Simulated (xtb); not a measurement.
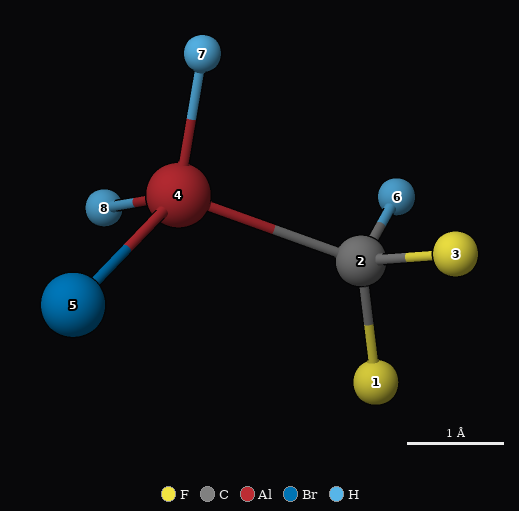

The structure as given in the input (ball-and-stick view, seen at a tilt; atoms are numbered from 1 in the order of the input). Sticks mark near contacts.

Frequency calculation of CH3AlBrF2 (charge −1) (part 1 of 2)

System: CH3AlBrF2, charge −1, SMILES F[CH](F)[AlH2-][Br].
Method: GFN2-xTB (xtb 6.7.1).

The geometry was optimised with GFN2-xTB.

**Input file (input.xyz)**
```
8
start
F     -1.24145600     1.52398500     0.75546700
C     -0.19369600     0.61191800     0.84085000
F      0.86563200     1.36942100     1.33254000
Al     0.16097700    -0.69589300    -0.75240000
Br     0.76735100     0.27806000    -2.72880200
H     -0.47715300    -0.03693200     1.70310500
H      1.34000900    -1.60695400    -0.22198000
H     -1.22167300    -1.44361500    -0.92876900
```

**File input.inp**
```
$symmetry
   desy=0.1
$end
```

Hardware: 1 thread of INTEL XEON PLATINUM @ 2.10GHz (Emerald Rapids), 24 GiB of memory available, shared host.

Launched with:
```bash
xtb input.xyz -I input.inp --chrg -1 --hess --gfn2 | tee input.out
```

**Log**
```
* xtb version 6.7.1
   ID    Z sym.   atoms
    1    9 F      1, 3
    2    6 C      2
    3   13 Al     4
    4   35 Br     5
    5    1 H      6-8

           -------------------------------------------------
          |                Calculation Setup                |
           -------------------------------------------------

          program call               : xtb input.xyz -I input.inp --chrg -1 --hess --gfn2
          coordinate file            : input.xyz
          omp threads                :                     1

           -------------------------------------------------
          |                 G F N 2 - x T B                 |
           -------------------------------------------------

      * Hamiltonian:
        H0-scaling (s, p, d)           1.850000    2.230000    2.230000
        zeta-weighting                 0.500000
      * Dispersion:
        s8                             2.700000
        a1                             0.520000
        a2                             5.000000
        s9                             5.000000
      * Repulsion:
        kExp                           1.500000    1.000000
        rExp                           1.000000
      * Coulomb:
        alpha                          2.000000
        third order                    shell-resolved
        anisotropic                    true
        a3                             3.000000
        a5                             4.000000
        cn-shift                       1.200000
        cn-exp                         4.000000
        max-rad                        5.000000

          ...................................................
          :                      SETUP                      :
          :.................................................:
          :  # basis functions                  35          :
          :  # atomic orbitals                  33          :
          :  # shells                           15          :
          :  # electrons                        32          :
          :  max. iterations                   250          :
          :  Hamiltonian                  GFN2-xTB          :
          :  restarted?                      false          :
          :  GBSA solvation                  false          :
          :  PC potential                    false          :
          :  electronic temp.          300.0000000     K    :
          :  accuracy                    1.0000000          :
          :  -> integral cutoff          0.2500000E+02      :
          :  -> integral neglect         0.1000000E-07      :
          :  -> SCF convergence          0.1000000E-05 Eh   :
          :  -> wf. convergence          0.1000000E-03 e    :
          :  Broyden damping             0.4000000          :
          :  net charge                         -1          :
          :  unpaired electrons                  0          :
          ...................................................

 iter      E             dE          RMSdq      gap      omega  full diag
   1    -18.5925548 -0.185926E+02  0.786E+00    4.21       0.0  T
   2    -18.6519040 -0.593491E-01  0.801E+00    5.64       1.0  T
   3    -18.6679447 -0.160407E-01  0.624E+00    5.78       1.0  T
   4    -18.6783173 -0.103726E-01  0.333E+00    6.65       1.0  T
   5    -18.6788838 -0.566498E-03  0.141E+00    6.73       1.0  T
   6    -18.6821089 -0.322507E-02  0.937E-01    6.60       1.0  T
   7    -18.6809474  0.116148E-02  0.101E+00    6.49       1.0  T
   8    -18.6825505 -0.160315E-02  0.381E-01    6.56       1.0  T
   9    -18.6825570 -0.649207E-05  0.278E-01    6.56       1.0  T
  10    -18.6827018 -0.144750E-03  0.435E-02    6.59       1.0  T
  11    -18.6827012  0.520100E-06  0.231E-02    6.59       1.5  T
  12    -18.6827021 -0.845275E-06  0.869E-03    6.59       4.1  T
  13    -18.6827023 -0.171413E-06  0.132E-03    6.59      26.7  T
  14    -18.6827023  0.429574E-08  0.152E-03    6.59      23.2  T
  15    -18.6827023 -0.807328E-08  0.397E-04    6.59      89.1  T
  16    -18.6827023 -0.234774E-09  0.980E-05    6.59     360.6  T

   *** convergence criteria satisfied after 16 iterations ***

         #    Occupation            Energy/Eh            Energy/eV
      -------------------------------------------------------------
         1        2.0000           -0.6846967             -18.6315
       ...           ...                  ...                  ...
        10        2.0000           -0.3352609              -9.1229
        11        2.0000           -0.3197933              -8.7020
        12        2.0000           -0.2715870              -7.3903
        13        2.0000           -0.2700396              -7.3482
        14        2.0000           -0.2653243              -7.2198
        15        2.0000           -0.2574438              -7.0054
        16        2.0000           -0.2399055              -6.5282 (HOMO)
        17                          0.0023300               0.0634 (LUMO)
        18                          0.0084238               0.2292
        19                          0.0229448               0.6244
        20                          0.0742103               2.0194
        21                          0.0749632               2.0399
       ...                                ...                  ...
        33                          1.6284068              44.3112
      -------------------------------------------------------------
                  HL-Gap            0.2422355 Eh            6.5916 eV
             Fermi-level           -0.1187878 Eh           -3.2324 eV

 SCC (total)                   0 d,  0 h,  0 min,  0.006 sec
 SCC setup                      ...        0 min,  0.000 sec (  1.059%)
 Dispersion                     ...        0 min,  0.000 sec (  0.350%)
 classical contributions        ...        0 min,  0.000 sec (  0.210%)
 integral evaluation            ...        0 min,  0.001 sec ( 15.135%)
 iterations                     ...        0 min,  0.003 sec ( 57.413%)
 molecular gradient             ...        0 min,  0.001 sec ( 24.775%)
 printout                       ...        0 min,  0.000 sec (  0.933%)

         :::::::::::::::::::::::::::::::::::::::::::::::::::::
         ::                     SUMMARY                     ::
         :::::::::::::::::::::::::::::::::::::::::::::::::::::
         :: total energy             -18.630833318232 Eh    ::
         :: gradient norm              0.000197487182 Eh/a0 ::
         :: HOMO-LUMO gap              6.591563414890 eV    ::
         ::.................................................::
         :: SCC energy               -18.682697600406 Eh    ::
         :: -> isotropic ES            0.151245101826 Eh    ::
         :: -> anisotropic ES         -0.013855324613 Eh    ::
         :: -> anisotropic XC         -0.032189003764 Eh    ::
         :: -> dispersion             -0.006384713916 Eh    ::
         :: repulsion energy           0.051864282174 Eh    ::
         :: add. restraining           0.000000000000 Eh    ::
         :: total charge              -1.000000000000 e     ::
         :::::::::::::::::::::::::::::::::::::::::::::::::::::

           -------------------------------------------------
          |                Numerical Hessian                |
           -------------------------------------------------
step length          :   0.00500
SCC accuracy         :   0.30000
Hessian scale factor :   1.00000
frozen atoms in %    :   0.00000    0
RMS gradient         :   0.00020
estimated CPU  time      0.00 min

writing file <hessian>.

 projected vibrational frequencies (cm⁻¹)
eigval :       -0.00    -0.00    -0.00    -0.00     0.00     0.00
eigval :      -15.30    39.93    59.31   234.72   333.32   433.07
eigval :      434.88   489.59   490.11   709.97   755.83   899.10
eigval :     1034.82  1246.15  1285.94  1589.71  1616.95  2710.46
           -------------------------------------------------
          |                Property Printout                |
           -------------------------------------------------

    * Orbital Energies and Occupations

         #    Occupation            Energy/Eh            Energy/eV
      -------------------------------------------------------------
         1        2.0000           -0.6846966             -18.6315
       ...           ...                  ...                  ...
         4        2.0000           -0.4527945             -12.3212
         5        2.0000           -0.4030001             -10.9662
         6        2.0000           -0.4000756             -10.8866
         7        2.0000           -0.3879921             -10.5578
         8        2.0000           -0.3467670              -9.4360
         9        2.0000           -0.3445648              -9.3761
        10        2.0000           -0.3352607              -9.1229
        11        2.0000           -0.3197932              -8.7020
        12        2.0000           -0.2715870              -7.3903
        13        2.0000           -0.2700397              -7.3482
        14        2.0000           -0.2653244              -7.2198
        15        2.0000           -0.2574442              -7.0054
        16        2.0000           -0.2399055              -6.5282 (HOMO)
        17                          0.0023291               0.0634 (LUMO)
        18                          0.0084230               0.2292
        19                          0.0229439               0.6243
        20                          0.0742095               2.0193
        21                          0.0749625               2.0398
        22                          0.1419961               3.8639
        23                          0.1961449               5.3374
        24                          0.2024485               5.5089
        25                          0.2255805               6.1384
        26                          0.2317373               6.3059
        27                          0.2805067               7.6330
       ...                                ...                  ...
        33                          1.6284060              44.3112
      -------------------------------------------------------------
                  HL-Gap            0.2422346 Eh            6.5915 eV
             Fermi-level           -0.1187882 Eh           -3.2324 eV
```

The xtb run behind this (8 atoms in its input) took 0.21 s of wall time on one thread of Intel Xeon Platinum 8581C (Emerald Rapids). The machine was shared with other jobs.
